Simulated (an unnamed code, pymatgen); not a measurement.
**Powder pattern of LaBeSi**

```cif
data_sample
_cell_length_a 4.10812
_cell_length_b 4.10812
_cell_length_c 6.73720
_cell_angle_alpha 90.0000
_cell_angle_beta 90.0000
_cell_angle_gamma 90.0000
_space_group_name_H-M_alt 'P4/nmm'
_space_group_IT_number 129
loop_
_space_group_symop_operation_xyz
  'x,y,z'
  '-y+1/2,x+1/2,z'
  '-x,-y,z'
  'y+1/2,-x+1/2,z'
  'x+1/2,-y+1/2,-z'
  '-y,-x,-z'
  '-x+1/2,y+1/2,-z'
  'y,x,-z'
  '-x+1/2,-y+1/2,-z'
  'y,-x,-z'
  'x+1/2,y+1/2,-z'
  '-y,x,-z'
  '-x,y,z'
  'y+1/2,x+1/2,z'
  'x,-y,z'
  '-y+1/2,-x+1/2,z'
loop_
_atom_site_label
_atom_site_type_symbol
_atom_site_fract_x
_atom_site_fract_y
_atom_site_fract_z
_atom_site_occupancy
  La1 La 0.500000 0.000000 0.67875 1
  Si1 Si 0.500000 0.000000 0.18556 1
  Be1 Be 0.500000 0.500000 0.000000 1
```

The structure is made up (other elements in a known structure type) and was relaxed with DFT (PBEsol) in that symmetry; it need not be stable.

Give the powder pattern for neutrons of λ = 2.41 Å, 2θ from 10° to 80° (lines of intensity 0.5 or more; isotropic B of 1.2 Å² (La), 1.34 Å² (Si) and 2.42 Å² (Be)).

| 2θ (°) | d (Å) | I | hkl |
| --- | --- | --- | --- |
| 20.606 | 6.7372 | 32.0 | 001 |
| 40.187 | 3.5075 | 13.7 | 101 |
| 49.016 | 2.9049 | 8.5 | 110 |
| 53.710 | 2.6675 | 54.1 | 111 |
| 55.110 | 2.6048 | 51.9 | 102 |
| 64.901 | 2.2457 | 14.7 | 003 |
| 66.426 | 2.1999 | 100.0 | 112 |
| 71.838 | 2.0541 | 72.5 | 200 |
| 75.657 | 1.9648 | 9.6 | 201 |

The strongest lines are 112 at 66.43°, 200 at 71.84° and 111 at 53.71°. These are simulated lines (pymatgen; kinematic powder neutron diffraction, constant wavelength, bound coherent scattering lengths of natural elements, Lorentz factor 1/(sin² θ cos θ), nuclear scattering alone).

Intensity goes as |F|² × multiplicity × Lorentz factor, with F = Σ b exp(−B s²) × Σ exp 2πi(hx + ky + lz) over the elements, s = sin θ/λ (b in fm):

| hkl | s (Å⁻¹) | La: b·T × phase sum | Si: b·T × phase sum | Be: b·T × phase sum | abs F | m | L | I |
| --- | --- | --- | --- | --- | --- | --- | --- | --- |
| 112 | 0.227 | 7.74 × (1.25) | 3.87 × (1.38) | 6.87 × (2.00) | 28.8 | 8 | 4.0 | 100.0 |
| 101 | 0.143 | 8.04 × (0.00+1.80i) | 4.04 × (0.00-1.84i) | 7.42 × (0.00) | 7.1 | 8 | 9.0 | 13.7 |
| 201 | 0.254 | 7.62 × (-0.87) | 3.80 × (0.79) | 6.66 × (2.00) | 9.7 | 8 | 3.4 | 9.6 |

For 112, |F| is 78 % of what all atoms in phase would give; for 101 it is 18 %.

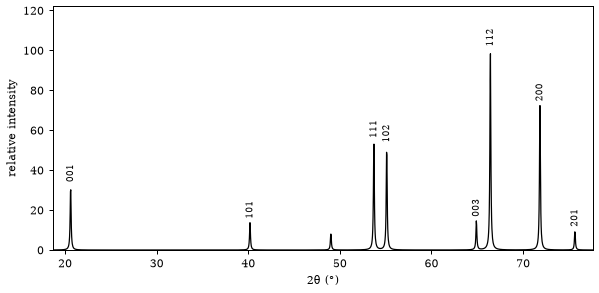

The lines, drawn with a common width; the strongest carry their indices.

Measured cost of the runs behind these results (LaBeSi), all on 4 threads of Arm Neoverse V1, shared host:

| program | run | level | atoms | k-mesh | cutoff | wall time |
| --- | --- | --- | --- | --- | --- | --- |
| pymatgen | neutron powder pattern | – | – | – | – | 1.8 s |
| unnamed code | cell relaxation | PBEsol | 6 | 7×7×4 | 420 eV | 15 s |

[Logs are printed without paths, hosts, clocks, repeated set-up lines and the standing remarks that a program may print on its own settings, such as how far it seeks lower states.]

[A formula made up here can match a known compound.]
